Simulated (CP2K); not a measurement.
# C3HO (SMILES C#C[C]=O): GFN2-xTB

Aim: the vertical electron affinity of C3HO at GFN2-xTB, from 2 runs. 

Program for the calculation: CP2K 2026.2.

5 further runs of the same task are left out: 3 that didn't finish, 2 set aside as unsound or not needed.

## Step 1: The structure to begin with

The species is C3HO (5 atoms), meant as a doublet with charge 0. As SMILES, `C#C[C]=O`. The shape is that of a GFN2-xTB optimisation.

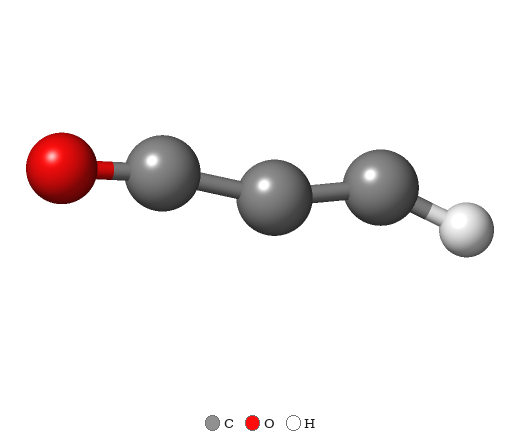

The structure, seen from a chosen angle (carbon grey, oxygen red, hydrogen white).

## Step 2: The energy at GFN2-xTB

Input file qs.inp:

```
&GLOBAL
  PROJECT_NAME qs
  RUN_TYPE ENERGY
  PRINT_LEVEL MEDIUM
&END GLOBAL
&FORCE_EVAL
  METHOD QUICKSTEP
  &DFT
    MULTIPLICITY 2
    UKS T
    # Quickstep
    &QS
      METHOD XTB
      EPS_DEFAULT 1.0E-10
      &XTB
        GFN_TYPE TBLITE
        &TBLITE
          METHOD GFN2
        &END TBLITE
        CHECK_ATOMIC_CHARGES F
      &END XTB
    &END QS
    # isolated system
    &POISSON
      PERIODIC NONE
      POISSON_SOLVER ANALYTIC
    &END POISSON
    # SCF settings
    &SCF
      SCF_GUESS ATOMIC
      EPS_SCF 1.0E-07
      MAX_SCF 150
      ADDED_MOS 2
      &DIAGONALIZATION
        ALGORITHM STANDARD
      &END DIAGONALIZATION
      &MIXING
        METHOD DIRECT_P_MIXING
        ALPHA 0.4
      &END MIXING
    &END SCF
    &PRINT
      &MOMENTS
        PERIODIC F
        REFERENCE COM
        MAX_MOMENT 1
      &END MOMENTS
      &MO ON
        ENERGIES T
        OCCUPATION_NUMBERS T
        NDIGITS 6
        &EACH
          QS_SCF 0
        &END EACH
        ADD_LAST NUMERIC
      &END MO
      &HIRSHFELD OFF
      &END HIRSHFELD
    &END PRINT
  &END DFT
  # structure
  &SUBSYS
    &CELL
      ABC 10.4 14.6 10.8
      PERIODIC NONE
    &END CELL
    &COORD
      C     -0.153390     1.289330    -0.119570
      C      0.055120     0.057020    -0.043520
      C     -0.094720    -1.209770     0.204490
      O     -0.037300    -2.369460     0.360390
      H      0.230290     2.232880    -0.401800
    &END COORD
    &TOPOLOGY
      &CENTER_COORDINATES
      &END CENTER_COORDINATES
    &END TOPOLOGY
  &END SUBSYS
&END FORCE_EVAL
```

Run with:

```console
$ OMP_NUM_THREADS=1 cp2k.psmp qs.inp > qs.out
```

Output:

```text
CP2K| version string:                                       CP2K version 2026.2
[...]
 GLOBAL| Method name                                                        CP2K
[...]
 GLOBAL| Run type                                                         ENERGY
[...]
                             - Atoms:                                          5
[...]
                             - Spherical basis functions:                     17
[...]
 Number of electrons:                                                         10
[...]
  *** SCF run converged in    18 steps ***
[...]
  Fermi energy:                                                -0.32249761485757
[...]
 TB_DIPOLE| Moment [Debye]          0.07042260       1.73269319      -0.28370442
 TB_DIPOLE| Derivative [a.u.]       0.00000000       0.00000000       0.00000000
[...]
 ENERGY| Total FORCE_EVAL ( QS ) energy [hartree]            -10.846209496490845
[...]
```

It took 1.3 s on 1 thread of AMD EPYC 7R43 (Zen 3), shared host; peak memory 0.18 GiB.

## Step 3: The singlet anion

Input file gas.inp:

```
&GLOBAL
  PROJECT gas
  RUN_TYPE ENERGY
  PRINT_LEVEL MEDIUM
&END
&FORCE_EVAL
  METHOD Quickstep
  &DFT
    CHARGE -1
    MULTIPLICITY 1
    &QS
      METHOD XTB
      EPS_DEFAULT 1.0E-10
      &XTB
        GFN_TYPE TBLITE
        &TBLITE
          METHOD GFN2
        &END
        CHECK_ATOMIC_CHARGES F
      &END
    &END
    &POISSON
      PERIODIC NONE
      POISSON_SOLVER ANALYTIC
    &END
    &SCF
      SCF_GUESS ATOMIC
      EPS_SCF 1.0E-07
      MAX_SCF 150
      ADDED_MOS 8
      &DIAGONALIZATION
        ALGORITHM STANDARD
      &END
      &MIXING
        METHOD DIRECT_P_MIXING
        ALPHA 0.4
      &END
      &SMEAR ON
        METHOD FERMI_DIRAC
        ELECTRONIC_TEMPERATURE [K] 300
      &END
    &END
    &PRINT
      &MOMENTS
        PERIODIC F
        REFERENCE COM
        MAX_MOMENT 1
      &END
      &MO ON
        ENERGIES T
        OCCUPATION_NUMBERS T
        NDIGITS 6
        &EACH
          QS_SCF 0
        &END
        ADD_LAST NUMERIC
      &END
      &HIRSHFELD OFF
      &END
    &END
  &END
  &SUBSYS
    &CELL
      ABC [angstrom] 10.4 14.6 10.8
      PERIODIC NONE
    &END
    &COORD
      C     -0.153390     1.289330    -0.119570
      C      0.055120     0.057020    -0.043520
      C     -0.094720    -1.209770     0.204490
      O     -0.037300    -2.369460     0.360390
      H      0.230290     2.232880    -0.401800
    &END
    &TOPOLOGY
      &CENTER_COORDINATES
      &END
    &END
  &END
&END
```

Run with:

```console
$ OMP_NUM_THREADS=1 cp2k.psmp -i gas.inp > gas.out 2>&1
```

Output:

```text
CP2K| version string:                                       CP2K version 2026.2
[...]
 GLOBAL| Method name                                                        CP2K
[...]
 GLOBAL| Run type                                                         ENERGY
[...]
                             - Atoms:                                          5
[...]
                             - Spherical basis functions:                     17
[...]
 Number of electrons:                                                         20
[...]
  *** SCF run converged in    16 steps ***
[...]
  Fermi energy:                                                -0.00891381252218
[...]
 TB_DIPOLE| Moment [Debye]         -0.14000661      -0.38624395       0.08856708
 TB_DIPOLE| Derivative [a.u.]       0.00000000       0.00000000       0.00000000
[...]
 ENERGY| Total FORCE_EVAL ( QS ) energy [hartree]            -11.007143866219216
[...]
```

Wall time 1.6 s (1 thread of AMD EPYC 7R43 (Zen 3), shared host); peak memory 0.18 GiB.

## Step 4: What came out

At GFN2-xTB:

| quantity | value |
| --- | --- |
| doublet C3HO: total energy | -10.84621 Eh |
| doublet C3HO: dipole moment (from atomic charges alone) | 1.76 D |
| doublet C3HO: HOMO energy (highest over α and β) | -8.89 eV |
| doublet C3HO: LUMO energy (lowest over α and β) | -8.66 eV |
| singlet anion: total energy | -11.00714 Eh |
| singlet anion: HOMO energy | -0.36 eV |
| singlet anion: LUMO energy | -0.13 eV |
| singlet anion: HOMO–LUMO gap | 0.23 eV |
| vertical electron affinity (to the singlet anion) | 4.379 eV |

At fixed nuclei the extra electron is bound by 4.38 eV (423 kJ/mol). A minimal valence basis can't be trusted even for the sign of an electron affinity. xTB total energies overstate such differences by several eV unless an empirical shift is taken off; none is applied here. The dipole (doublet C3HO) comes from point charges on the atoms alone, without atomic dipoles, so it is partial.
